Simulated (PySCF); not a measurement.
Run report: Si2H4F2, single-point calculation

The run: single-point calculation of Si2H4F2. Method and program: RPA (PBE)/6-31G*, RKS (PySCF 2.14.0).

A bond length was changed on purpose from its optimised value.

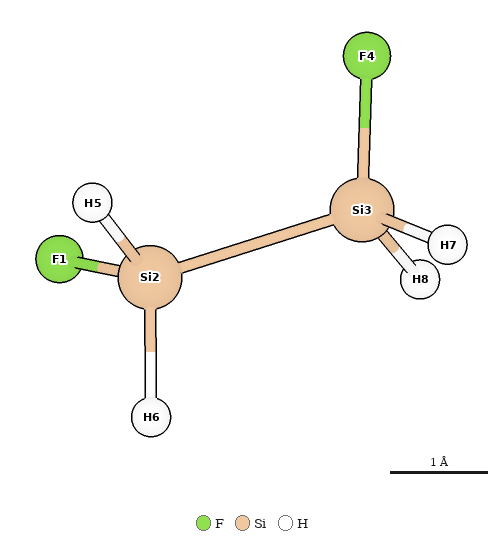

The input geometry (ball-and-stick view, seen at a tilt; atoms are numbered from 1 in the order of the input). Bond lengths as drawn: F–Si 1.60 Å, H–Si 1.49 to 1.71 Å and Si–Si 2.35 Å.

### The input (run.py)
```python
from pyscf import gto, dft
from pyscf.gw.rpa import RPA

mol = gto.Mole()
mol.atom = '''
F   -1.809470   1.330620  -0.409878
Si  -0.232470   1.252920  -0.122978
Si   0.483930  -0.984780  -0.091278
F    0.406330  -1.617180  -1.564178
H    0.465430   2.039020  -1.172378
H    0.025530   1.868520   1.206222
H    1.900130  -1.039180   0.360022
H   -0.477100  -1.941900   0.946800
'''
mol.max_memory = 1860
mol.verbose = 3
mol.basis = '6-31g*'
mol.build()

mf = dft.RKS(mol, xc='pbe')
mf.conv_tol = 1e-10
mf.grids.level = 5
mf.kernel()
if not mf.converged:
    mf = mf.newton().run(mf.mo_coeff, mf.mo_occ)

rpa = RPA(mf, frozen=12)
rpa.kernel()
e_exx = mf.to_hf().energy_tot(mf.make_rdm1())
e_final = e_exx + rpa.e_corr
print('E = %.10f Eh' % e_final)
```

Machine: 1 thread of Intel Xeon @ 2.70GHz, 189 GiB of memory available, shared host.

Launched with:
```bash
OMP_NUM_THREADS=1 python run.py
```

### The program's output
```
converged SCF energy = -780.611033413504
E(RPA) = -779.88197959973  E_corr = -0.800594279755395  E_hf = -779.081385319974
E = -779.8805652991 Eh
```

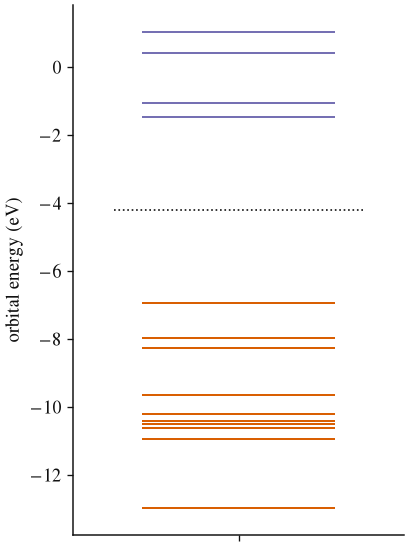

Orbital energies near the frontier (SCF reference); the dotted line parts filled from empty levels, and levels within 0.02 eV of each other stand side by side. Highest filled −6.96 eV, lowest empty −1.48 eV, 5.48 eV apart.

### Summary

| quantity | value |
| --- | --- |
| outcome | converged |
| total energy | −779.880565 hartree |
| SCF energy | −780.611033 hartree |
| correlation energy | −0.800594 hartree |
| basis functions | 72 |
| HOMO of the SCF reference | −6.96 eV |
| LUMO of the SCF reference | −1.48 eV |
| wall time | 21 s |
| peak memory | 0.38 GiB |
